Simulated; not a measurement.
# C4H9Cl (2-chlorobutane) at CAM-B3LYP/cc-pVDZ

What is the electronic atomisation energy of C4H9Cl (2-chlorobutane) at CAM-B3LYP/cc-pVDZ? 

The calculation is run with an electronic-structure code.

43 further runs of the same task are left out: 43 set aside as unsound or not needed. Runs told in other sessions of the task aren't counted.

## 1. The structure to begin with

C4H9Cl has 14 atoms, charge 0, and is taken as a singlet. As SMILES, `CCC(C)Cl`. The coordinates come from a PBE0-D4/def2-TZVP relaxation. This is one conformer, not always the lowest.

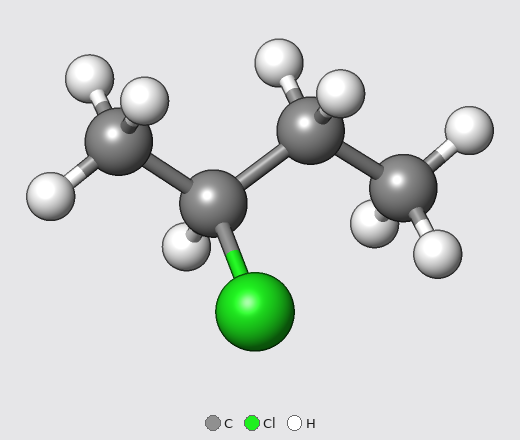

The structure, seen from a chosen angle (carbon grey, chlorine green, hydrogen white).

## 2. The energy at CAM-B3LYP/cc-pVDZ

job.yaml

```yaml
crystal:
  periodic: [false, false, false]
  atoms:
    - {symbol: C, position_ang: [-0.898350, 1.693310, 0.352980]}
    - {symbol: C, position_ang: [0.152250, 0.603810, 0.447270]}
    - {symbol: C, position_ang: [-0.121750, -0.611390, -0.415580]}
    - {symbol: C, position_ang: [0.878330, -1.723800, -0.207410]}
    - {symbol: Cl, position_ang: [-0.120760, -0.144680, -2.159400]}
    - {symbol: H, position_ang: [-0.659980, 2.522130, 1.022450]}
    - {symbol: H, position_ang: [-0.965140, 2.086800, -0.662610]}
    - {symbol: H, position_ang: [-1.885540, 1.313510, 0.630810]}
    - {symbol: H, position_ang: [0.222130, 0.245090, 1.481460]}
    - {symbol: H, position_ang: [1.139670, 0.999590, 0.188160]}
    - {symbol: H, position_ang: [-1.136720, -0.973550, -0.235740]}
    - {symbol: H, position_ang: [0.845260, -2.056610, 0.834090]}
    - {symbol: H, position_ang: [1.890510, -1.377260, -0.426300]}
    - {symbol: H, position_ang: [0.660080, -2.576950, -0.850190]}
basis:
  gaussian: {orbitals: cc-pVDZ}
hamiltonian: {xc: {name: CAM-B3LYP}}
output: {orbitals: {seedname: orbitals}}
accuracy: high
```

Run with:

```bash
$ dft run job.yaml --threads 1 --pin off --max-ram 3480MiB --events-out events.jsonl --progress --plain --runs-dir runs
```

The log of the run:

```text
Warning: RAYON_NUM_THREADS=1 ignored (pool sized by the plan → 1); use --threads N
Functional definition: CAM-B3LYP
  name "CAM-B3LYP"
  parameter alpha = 0.19
  parameter beta = 0.46
  parameter omega = 0.33/bohr
  parameter ac = 0.81
  exchange = (1 - alpha - beta)*b88_x + beta*b88_x_sr(omega) + alpha*exact_x + beta*exact_x_lr(omega)
  correlation = (1 - ac)*vwn5_c + ac*lyp_c
2977 factors; integrals over basis functions are off by at most 4.0e-9 eV
538 factors; integrals over basis functions are off by at most 2.1e-9 eV
mean field evaluation 1: about -16810.8113 eV, gradient 4.5e1 eV
mean field evaluation 2: about -16812.0813 eV, gradient 3.8e1 eV
mean field evaluation 4: about -16815.6518 eV, gradient 1.6e0 eV
mean field evaluation 8: about -16815.8974 eV, gradient 9.5e-2 eV
mean field evaluation 16: about -16815.8974 eV, gradient 3.0e-5 eV
mean field -16815.89744710 eV, -617.9728329561 hartree, gradient 2.1e-8 eV, S^2 0.000000; 0 other end points of the search recorded, 0 dependent functions left out
reference -16815.89746972 eV, -617.9728337876 hartree; 25, 25 occupied and 94, 94 virtual orbitals, 2977 factors
Total energy: -16815.89746972 eV, -617.9728337876 hartree
```

Wall time 15 s (1 thread of Intel Xeon Platinum 8488C (Sapphire Rapids), shared host); peak memory 0.62 GiB.

## 3. The C atom

molecule.yaml

```yaml
crystal:
  periodic: [false, false, false]
  atoms:
    - {symbol: C, position_ang: [0.000000, 0.000000, 0.000000]}
basis:
  gaussian: {orbitals: cc-pVDZ}
magnetization: {spin_polarized: true, initial_magnetization: 2}
hamiltonian: {xc: {name: CAM-B3LYP}}
accuracy: high
```

Run the same way, it converges to -37.82936 Eh (log not shown).

## 4. The Cl atom at the same level

molecule.yaml

```yaml
crystal:
  periodic: [false, false, false]
  atoms:
    - {symbol: Cl, position_ang: [0.000000, 0.000000, 0.000000]}
basis:
  gaussian: {orbitals: cc-pVDZ}
magnetization: {spin_polarized: true, initial_magnetization: 1}
hamiltonian: {xc: {name: CAM-B3LYP}}
accuracy: high
```

Run the same way, it converges to -460.15734 Eh (log not shown).

## 5. The H atom at the same level

Changes to molecule.yaml since step 4:

```diff
@@ -3,3 +3,3 @@
   atoms:
-    - {symbol: Cl, position_ang: [0.000000, 0.000000, 0.000000]}
+    - {symbol: H, position_ang: [0.000000, 0.000000, 0.000000]}
 basis:
```

Run the same way, it converges to -0.49789 Eh (log not shown).

## 6. Results

At CAM-B3LYP/cc-pVDZ:

| quantity | value |
| --- | --- |
| molecule: total energy | -617.97283 Eh |
| molecule: HOMO energy | -9.49 eV |
| molecule: LUMO energy | 2.48 eV |
| molecule: HOMO–LUMO gap | 11.98 eV |
| C atom: total energy | -37.82936 Eh |
| C atom: ⟨S²⟩ | 2.002 |
| Cl atom: total energy | -460.15734 Eh |
| Cl atom: ⟨S²⟩ | 0.752 |
| H atom: total energy | -0.49789 Eh |
| H atom: ⟨S²⟩ | 0.750 |
| electronic atomisation energy | 54.885 eV |

**Reading.** Taking the molecule apart into free atoms costs 54.89 eV (5296 kJ/mol), before zero-point energy and without spin-orbit coupling.
